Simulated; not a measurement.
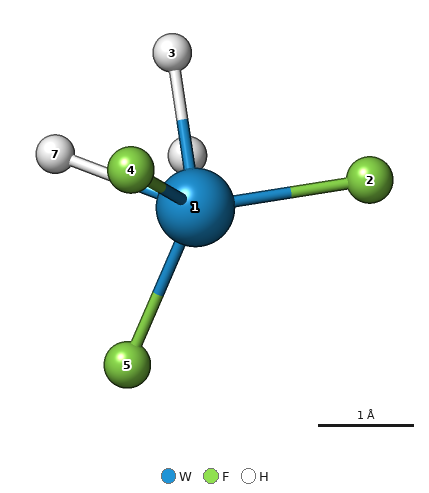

Figure 1. The input geometry (ball-and-stick view, seen at a tilt; atoms are numbered from 1 in the order of the input). Sticks mark near contacts. Bond lengths as drawn: F–W 1.87 to 1.89 Å and H–W 1.67 to 1.68 Å.

## Run report: WH3F3, molecular dynamics (part 1 of 2)

WH3F3, computed with RKS PBE-D4/def2-SVP.

It belongs to a series of runs on one base structure; here: dynamics from the last frame of an earlier run. Figures and captions count atoms from 1; the log counts them from 0 in places.

## The input
```yaml
crystal:
  periodic: [false, false, false]
  atoms:
    - { symbol: W, position_ang: [-0.241931, 0.239946, 0.259687] }
    - { symbol: F, position_ang: [0.251469, -0.252885, 2.006807] }
    - { symbol: H, position_ang: [1.331584, -0.051675, -0.208008] }
    - { symbol: F, position_ang: [0.144839, 1.999776, -0.294205] }
    - { symbol: F, position_ang: [-1.993078, -0.136518, -0.292852] }
    - { symbol: H, position_ang: [0.220642, -1.341164, -0.044323] }
    - { symbol: H, position_ang: [0.11503, -0.168734, -1.318929] }
basis:
  gaussian: { orbitals: def2-SVP }
hamiltonian:
  xc: pbe
  dispersion: d4
md:
  timestep: 1.0
  n_steps: 100
  ensemble: nvt_nose_hoover
  temperature: 1000.0
  initial_velocities: maxwell_boltzmann
  seed: 350227
```

Command:
```bash
dft run input.yaml --threads 2 --pin off --max-ram 3072MiB --backend cpu --events-out ev --progress --plain --runs-dir out
```

## Log
```
Engine: dft, aarch64-unknown-linux-gnu
Functional definition: PBE
  parameter kappa = 0.804
  parameter beta = 0.06672455060314922
  exchange = pbe_x(kappa = kappa, mu = beta*pi^2/3)
  correlation = pbe_c(beta = beta)
925 factors; their error is unknown
mean field evaluation 1: about -10008.6368 eV, gradient 5.6e1 eV
mean field evaluation 2: about -9947.1947 eV, gradient 1.9e2 eV
mean field evaluation 4: about -10014.2428 eV, gradient 7.8e0 eV
mean field evaluation 8: about -10014.3666 eV, gradient 8.1e-2 eV
mean field evaluation 16: about -10014.3112 eV, gradient 8.0e-5 eV
mean field -10014.31117767 eV, -368.0191478356 hartree, gradient 2.2e-5 eV, S^2 0.000000; 0 other end points of the search recorded, 0 dependent functions left out
the calculation of the forces begins
reference -10014.31124405 eV, -368.0191502750 hartree; 22, 22 occupied and 67, 67 virtual orbitals, 925 factors
md step     0: t =     0.00 fs  T =  1000.0 K  F+E_penalty+E_count = -10014.42805186 eV  E_kin = 0.646300 eV  conserved = -10013.78175187 eV  (29 SCF iters)
these checks for a lower state are left out or cut short: starts, cluster_reference, orbital_swaps, neighbouring_geometries, increment
925 factors; their error is unknown
mean field -10014.27635728 eV, -368.0178682098 hartree, gradient 1.3e-5 eV, S^2 0.000000; 0 other end points of the search recorded, 0 dependent functions left out
the calculation of the forces begins
reference -10014.27642376 eV, -368.0178706527 hartree; 22, 22 occupied and 67, 67 virtual orbitals, 925 factors
md step     1: t =     1.00 fs  T =   947.0 K  F+E_penalty+E_count = -10014.39329632 eV  E_kin = 0.612035 eV  conserved = -10013.78126169 eV  (33 SCF iters, 21 dispersion substeps)
[... from here on the SCF iterations and repeated set-up lines of each step are left out, up to the last step ...]
md step     2: t =     2.00 fs  T =   868.7 K  F+E_penalty+E_count = -10014.34199698 eV  E_kin = 0.561465 eV  conserved = -10013.78054049 eV  (33 SCF iters, 21 dispersion substeps)
md step     3: t =     3.00 fs  T =   782.0 K  F+E_penalty+E_count = -10014.28529666 eV  E_kin = 0.505420 eV  conserved = -10013.77990537 eV  (33 SCF iters, 21 dispersion substeps)
md step     4: t =     4.00 fs  T =   701.6 K  F+E_penalty+E_count = -10014.23298505 eV  E_kin = 0.453476 eV  conserved = -10013.77957678 eV  (33 SCF iters, 21 dispersion substeps)
md step     5: t =     5.00 fs  T =   635.7 K  F+E_penalty+E_count = -10014.19023352 eV  E_kin = 0.410840 eV  conserved = -10013.77952210 eV  (33 SCF iters, 21 dispersion substeps)
md step     6: t =     6.00 fs  T =   585.9 K  F+E_penalty+E_count = -10014.15799728 eV  E_kin = 0.378658 eV  conserved = -10013.77955243 eV  (33 SCF iters, 21 dispersion substeps)
md step     7: t =     7.00 fs  T =   551.7 K  F+E_penalty+E_count = -10014.13576019 eV  E_kin = 0.356551 eV  conserved = -10013.77953122 eV  (32 SCF iters, 21 dispersion substeps)
md step     8: t =     8.00 fs  T =   533.3 K  F+E_penalty+E_count = -10014.12364931 eV  E_kin = 0.344644 eV  conserved = -10013.77946257 eV  (32 SCF iters, 21 dispersion substeps)
md step     9: t =     9.00 fs  T =   531.8 K  F+E_penalty+E_count = -10014.12249979 eV  E_kin = 0.343685 eV  conserved = -10013.77943706 eV  (31 SCF iters, 21 dispersion substeps)
md step    10: t =    10.00 fs  T =   547.5 K  F+E_penalty+E_count = -10014.13256138 eV  E_kin = 0.353846 eV  conserved = -10013.77953802 eV  (31 SCF iters, 21 dispersion substeps)
md step    11: t =    11.00 fs  T =   577.9 K  F+E_penalty+E_count = -10014.15223282 eV  E_kin = 0.373511 eV  conserved = -10013.77978616 eV  (32 SCF iters, 21 dispersion substeps)
md step    12: t =    12.00 fs  T =   617.2 K  F+E_penalty+E_count = -10014.17770387 eV  E_kin = 0.398922 eV  conserved = -10013.78013629 eV  (32 SCF iters, 21 dispersion substeps)
md step    13: t =    13.00 fs  T =   657.2 K  F+E_penalty+E_count = -10014.20358204 eV  E_kin = 0.424763 eV  conserved = -10013.78051409 eV  (32 SCF iters, 21 dispersion substeps)
md step    14: t =    14.00 fs  T =   688.9 K  F+E_penalty+E_count = -10014.22398885 eV  E_kin = 0.445218 eV  conserved = -10013.78085606 eV  (31 SCF iters, 21 dispersion substeps)
md step    15: t =    15.00 fs  T =   703.9 K  F+E_penalty+E_count = -10014.23355276 eV  E_kin = 0.454959 eV  conserved = -10013.78111077 eV  (31 SCF iters, 21 dispersion substeps)
md step    16: t =    16.00 fs  T =   696.4 K  F+E_penalty+E_count = -10014.22828213 eV  E_kin = 0.450063 eV  conserved = -10013.78119916 eV  (32 SCF iters, 21 dispersion substeps)
md step    17: t =    17.00 fs  T =   664.1 K  F+E_penalty+E_count = -10014.20680463 eV  E_kin = 0.429240 eV  conserved = -10013.78102102 eV  (32 SCF iters, 21 dispersion substeps)
md step    18: t =    18.00 fs  T =   611.4 K  F+E_penalty+E_count = -10014.17180300 eV  E_kin = 0.395177 eV  conserved = -10013.78055739 eV  (31 SCF iters, 21 dispersion substeps)
md step    19: t =    19.00 fs  T =   548.7 K  F+E_penalty+E_count = -10014.13017501 eV  E_kin = 0.354598 eV  conserved = -10013.77997131 eV  (32 SCF iters, 21 dispersion substeps)
md step    20: t =    20.00 fs  T =   488.8 K  F+E_penalty+E_count = -10014.09060579 eV  E_kin = 0.315918 eV  conserved = -10013.77952666 eV  (32 SCF iters, 21 dispersion substeps)
md step    21: t =    21.00 fs  T =   442.0 K  F+E_penalty+E_count = -10014.05977957 eV  E_kin = 0.285691 eV  conserved = -10013.77935755 eV  (33 SCF iters, 21 dispersion substeps)
md step    22: t =    22.00 fs  T =   412.7 K  F+E_penalty+E_count = -10014.04039043 eV  E_kin = 0.266710 eV  conserved = -10013.77937586 eV  (33 SCF iters, 21 dispersion substeps)
md step    23: t =    23.00 fs  T =   400.8 K  F+E_penalty+E_count = -10014.03231182 eV  E_kin = 0.259037 eV  conserved = -10013.77940784 eV  (33 SCF iters, 21 dispersion substeps)
md step    24: t =    24.00 fs  T =   405.9 K  F+E_penalty+E_count = -10014.03508711 eV  E_kin = 0.262318 eV  conserved = -10013.77936918 eV  (32 SCF iters, 21 dispersion substeps)
md step    25: t =    25.00 fs  T =   428.7 K  F+E_penalty+E_count = -10014.04922792 eV  E_kin = 0.277043 eV  conserved = -10013.77930149 eV  (32 SCF iters, 21 dispersion substeps)
md step    26: t =    26.00 fs  T =   470.5 K  F+E_penalty+E_count = -10014.07567180 eV  E_kin = 0.304082 eV  conserved = -10013.77929620 eV  (32 SCF iters, 21 dispersion substeps)
md step    27: t =    27.00 fs  T =   531.3 K  F+E_penalty+E_count = -10014.11442547 eV  E_kin = 0.343411 eV  conserved = -10013.77941461 eV  (32 SCF iters, 21 dispersion substeps)
md step    28: t =    28.00 fs  T =   608.3 K  F+E_penalty+E_count = -10014.16359452 eV  E_kin = 0.393162 eV  conserved = -10013.77965877 eV  (32 SCF iters, 21 dispersion substeps)
md step    29: t =    29.00 fs  T =   695.5 K  F+E_penalty+E_count = -10014.21929673 eV  E_kin = 0.449515 eV  conserved = -10013.77998896 eV  (32 SCF iters, 21 dispersion substeps)
md step    30: t =    30.00 fs  T =   784.8 K  F+E_penalty+E_count = -10014.27623781 eV  E_kin = 0.507226 eV  conserved = -10013.78036315 eV  (32 SCF iters, 21 dispersion substeps)
md step    31: t =    31.00 fs  T =   867.0 K  F+E_penalty+E_count = -10014.32841146 eV  E_kin = 0.560314 eV  conserved = -10013.78075327 eV  (31 SCF iters, 21 dispersion substeps)
md step    32: t =    32.00 fs  T =   932.5 K  F+E_penalty+E_count = -10014.36970569 eV  E_kin = 0.602696 eV  conserved = -10013.78110642 eV  (31 SCF iters, 21 dispersion substeps)
md step    33: t =    33.00 fs  T =   973.6 K  F+E_penalty+E_count = -10014.39491203 eV  E_kin = 0.629250 eV  conserved = -10013.78129810 eV  (31 SCF iters, 21 dispersion substeps)
md step    34: t =    34.00 fs  T =   986.7 K  F+E_penalty+E_count = -10014.40167228 eV  E_kin = 0.637720 eV  conserved = -10013.78118027 eV  (32 SCF iters, 21 dispersion substeps)
md step    35: t =    35.00 fs  T =   975.7 K  F+E_penalty+E_count = -10014.39253043 eV  E_kin = 0.630615 eV  conserved = -10013.78074491 eV  (31 SCF iters, 21 dispersion substeps)
md step    36: t =    36.00 fs  T =   951.5 K  F+E_penalty+E_count = -10014.37478818 eV  E_kin = 0.614978 eV  conserved = -10013.78022048 eV  (32 SCF iters, 21 dispersion substeps)
md step    37: t =    37.00 fs  T =   927.0 K  F+E_penalty+E_count = -10014.35706052 eV  E_kin = 0.599131 eV  conserved = -10013.77989200 eV  (31 SCF iters, 21 dispersion substeps)
md step    38: t =    38.00 fs  T =   911.0 K  F+E_penalty+E_count = -10014.34509433 eV  E_kin = 0.588750 eV  conserved = -10013.77983841 eV  (30 SCF iters, 21 dispersion substeps)
md step    39: t =    39.00 fs  T =   906.2 K  F+E_penalty+E_count = -10014.34055519 eV  E_kin = 0.585677 eV  conserved = -10013.77990375 eV  (32 SCF iters, 21 dispersion substeps)
md step    40: t =    40.00 fs  T =   912.7 K  F+E_penalty+E_count = -10014.34319204 eV  E_kin = 0.589850 eV  conserved = -10013.77991617 eV  (31 SCF iters, 21 dispersion substeps)
md step    41: t =    41.00 fs  T =   930.9 K  F+E_penalty+E_count = -10014.35332282 eV  E_kin = 0.601621 eV  conserved = -10013.77986175 eV  (31 SCF iters, 21 dispersion substeps)
md step    42: t =    42.00 fs  T =   962.5 K  F+E_penalty+E_count = -10014.37210564 eV  E_kin = 0.622054 eV  conserved = -10013.77985539 eV  (32 SCF iters, 21 dispersion substeps)
md step    43: t =    43.00 fs  T =  1007.9 K  F+E_penalty+E_count = -10014.39987831 eV  E_kin = 0.651388 eV  conserved = -10013.78001479 eV  (32 SCF iters, 21 dispersion substeps)
md step    44: t =    44.00 fs  T =  1063.5 K  F+E_penalty+E_count = -10014.43438419 eV  E_kin = 0.687359 eV  conserved = -10013.78036598 eV  (32 SCF iters, 21 dispersion substeps)
md step    45: t =    45.00 fs  T =  1121.4 K  F+E_penalty+E_count = -10014.47033042 eV  E_kin = 0.724758 eV  conserved = -10013.78082708 eV  (32 SCF iters, 21 dispersion substeps)
md step    46: t =    46.00 fs  T =  1170.6 K  F+E_penalty+E_count = -10014.50057515 eV  E_kin = 0.756571 eV  conserved = -10013.78125767 eV  (32 SCF iters, 21 dispersion substeps)
md step    47: t =    47.00 fs  T =  1200.6 K  F+E_penalty+E_count = -10014.51819403 eV  E_kin = 0.775949 eV  conserved = -10013.78154930 eV  (32 SCF iters, 21 dispersion substeps)
md step    48: t =    48.00 fs  T =  1203.4 K  F+E_penalty+E_count = -10014.51810618 eV  E_kin = 0.777784 eV  conserved = -10013.78168434 eV  (32 SCF iters, 21 dispersion substeps)
md step    49: t =    49.00 fs  T =  1174.6 K  F+E_penalty+E_count = -10014.49745073 eV  E_kin = 0.759137 eV  conserved = -10013.78168992 eV  (32 SCF iters, 21 dispersion substeps)
md step    50: t =    50.00 fs  T =  1112.6 K  F+E_penalty+E_count = -10014.45532002 eV  E_kin = 0.719066 eV  conserved = -10013.78155080 eV  (32 SCF iters, 21 dispersion substeps)
md step    51: t =    51.00 fs  T =  1019.7 K  F+E_penalty+E_count = -10014.39312351 eV  E_kin = 0.659015 eV  conserved = -10013.78118988 eV  (31 SCF iters, 21 dispersion substeps)
md step    52: t =    52.00 fs  T =   903.3 K  F+E_penalty+E_count = -10014.31569037 eV  E_kin = 0.583775 eV  conserved = -10013.78061107 eV  (32 SCF iters, 21 dispersion substeps)
md step    53: t =    53.00 fs  T =   775.7 K  F+E_penalty+E_count = -10014.23119855 eV  E_kin = 0.501337 eV  conserved = -10013.77998419 eV  (32 SCF iters, 21 dispersion substeps)
md step    54: t =    54.00 fs  T =   650.8 K  F+E_penalty+E_count = -10014.14876665 eV  E_kin = 0.420608 eV  conserved = -10013.77951980 eV  (32 SCF iters, 21 dispersion substeps)
md step    55: t =    55.00 fs  T =   539.3 K  F+E_penalty+E_count = -10014.07538586 eV  E_kin = 0.348520 eV  conserved = -10013.77929203 eV  (32 SCF iters, 21 dispersion substeps)
md step    56: t =    56.00 fs  T =   446.9 K  F+E_penalty+E_count = -10014.01469349 eV  E_kin = 0.288814 eV  conserved = -10013.77922205 eV  (32 SCF iters, 21 dispersion substeps)
md step    57: t =    57.00 fs  T =   375.8 K  F+E_penalty+E_count = -10013.96792201 eV  E_kin = 0.242852 eV  conserved = -10013.77920949 eV  (32 SCF iters, 21 dispersion substeps)
md step    58: t =    58.00 fs  T =   326.3 K  F+E_penalty+E_count = -10013.93527777 eV  E_kin = 0.210903 eV  conserved = -10013.77922781 eV  (32 SCF iters, 21 dispersion substeps)
md step    59: t =    59.00 fs  T =   298.0 K  F+E_penalty+E_count = -10013.91636759 eV  E_kin = 0.192576 eV  conserved = -10013.77930882 eV  (32 SCF iters, 21 dispersion substeps)
md step    60: t =    60.00 fs  T =   288.6 K  F+E_penalty+E_count = -10013.90979915 eV  E_kin = 0.186493 eV  conserved = -10013.77947826 eV  (32 SCF iters, 21 dispersion substeps)
md step    61: t =    61.00 fs  T =   294.0 K  F+E_penalty+E_count = -10013.91284760 eV  E_kin = 0.189985 eV  conserved = -10013.77971517 eV  (32 SCF iters, 21 dispersion substeps)
md step    62: t =    62.00 fs  T =   308.6 K  F+E_penalty+E_count = -10013.92182432 eV  E_kin = 0.199462 eV  conserved = -10013.77995123 eV  (32 SCF iters, 21 dispersion substeps)
md step    63: t =    63.00 fs  T =   327.1 K  F+E_penalty+E_count = -10013.93311496 eV  E_kin = 0.211395 eV  conserved = -10013.78011806 eV  (32 SCF iters, 21 dispersion substeps)
md step    64: t =    64.00 fs  T =   345.4 K  F+E_penalty+E_count = -10013.94418130 eV  E_kin = 0.223264 eV  conserved = -10013.78020641 eV  (32 SCF iters, 21 dispersion substeps)
md step    65: t =    65.00 fs  T =   361.5 K  F+E_penalty+E_count = -10013.95366374 eV  E_kin = 0.233648 eV  conserved = -10013.78027667 eV  (32 SCF iters, 21 dispersion substeps)
md step    66: t =    66.00 fs  T =   373.5 K  F+E_penalty+E_count = -10013.96048349 eV  E_kin = 0.241412 eV  conserved = -10013.78037916 eV  (32 SCF iters, 21 dispersion substeps)
md step    67: t =    67.00 fs  T =   379.2 K  F+E_penalty+E_count = -10013.96313804 eV  E_kin = 0.245100 eV  conserved = -10013.78045391 eV  (32 SCF iters, 21 dispersion substeps)
md step    68: t =    68.00 fs  T =   377.2 K  F+E_penalty+E_count = -10013.96057540 eV  E_kin = 0.243779 eV  conserved = -10013.78036478 eV  (33 SCF iters, 21 dispersion substeps)
md step    69: t =    69.00 fs  T =   369.6 K  F+E_penalty+E_count = -10013.95417135 eV  E_kin = 0.238856 eV  conserved = -10013.78005774 eV  (33 SCF iters, 21 dispersion substeps)
md step    70: t =    70.00 fs  T =   363.2 K  F+E_penalty+E_count = -10013.94849755 eV  E_kin = 0.234755 eV  conserved = -10013.77967389 eV  (33 SCF iters, 21 dispersion substeps)
md step    71: t =    71.00 fs  T =   366.8 K  F+E_penalty+E_count = -10013.94932671 eV  E_kin = 0.237044 eV  conserved = -10013.77943660 eV  (32 SCF iters, 21 dispersion substeps)
md step    72: t =    72.00 fs  T =   385.9 K  F+E_penalty+E_count = -10013.96041195 eV  E_kin = 0.249423 eV  conserved = -10013.77944203 eV  (31 SCF iters, 21 dispersion substeps)
md step    73: t =    73.00 fs  T =   421.3 K  F+E_penalty+E_count = -10013.98198587 eV  E_kin = 0.272265 eV  conserved = -10013.77960801 eV  (31 SCF iters, 21 dispersion substeps)
md step    74: t =    74.00 fs  T =   469.6 K  F+E_penalty+E_count = -10014.01181517 eV  E_kin = 0.303524 eV  conserved = -10013.77980496 eV  (32 SCF iters, 21 dispersion substeps)
md step    75: t =    75.00 fs  T =   526.8 K  F+E_penalty+E_count = -10014.04705444 eV  E_kin = 0.340451 eV  conserved = -10013.77998253 eV  (32 SCF iters, 21 dispersion substeps)
md step    76: t =    76.00 fs  T =   588.6 K  F+E_penalty+E_count = -10014.08506306 eV  E_kin = 0.380407 eV  conserved = -10013.78016993 eV  (32 SCF iters, 21 dispersion substeps)
md step    77: t =    77.00 fs  T =   650.8 K  F+E_penalty+E_count = -10014.12308426 eV  E_kin = 0.420624 eV  conserved = -10013.78039489 eV  (32 SCF iters, 21 dispersion substeps)
md step    78: t =    78.00 fs  T =   708.5 K  F+E_penalty+E_count = -10014.15790264 eV  E_kin = 0.457919 eV  conserved = -10013.78062123 eV  (33 SCF iters, 21 dispersion substeps)
md step    79: t =    79.00 fs  T =   757.0 K  F+E_penalty+E_count = -10014.18641295 eV  E_kin = 0.489261 eV  conserved = -10013.78075023 eV  (33 SCF iters, 21 dispersion substeps)
md step    80: t =    80.00 fs  T =   793.9 K  F+E_penalty+E_count = -10014.20704917 eV  E_kin = 0.513126 eV  conserved = -10013.78069857 eV  (33 SCF iters, 21 dispersion substeps)
md step    81: t =    81.00 fs  T =   820.9 K  F+E_penalty+E_count = -10014.22092937 eV  E_kin = 0.530559 eV  conserved = -10013.78049677 eV  (31 SCF iters, 21 dispersion substeps)
md step    82: t =    82.00 fs  T =   842.7 K  F+E_penalty+E_count = -10014.23130808 eV  E_kin = 0.544624 eV  conserved = -10013.78030383 eV  (32 SCF iters, 21 dispersion substeps)
md step    83: t =    83.00 fs  T =   863.6 K  F+E_penalty+E_count = -10014.24117625 eV  E_kin = 0.558134 eV  conserved = -10013.78028611 eV  (32 SCF iters, 21 dispersion substeps)
md step    84: t =    84.00 fs  T =   884.1 K  F+E_penalty+E_count = -10014.25084003 eV  E_kin = 0.571388 eV  conserved = -10013.78044619 eV  (32 SCF iters, 21 dispersion substeps)
```

Run time: the PBE-D4/def2-SVP dynamics run behind this (7 atoms in its input) needed 2.8 min of wall time on 2 threads of Arm Neoverse V1, with a peak memory of 0.13 GiB. The host was shared, so the time is rough. The program was a development build.
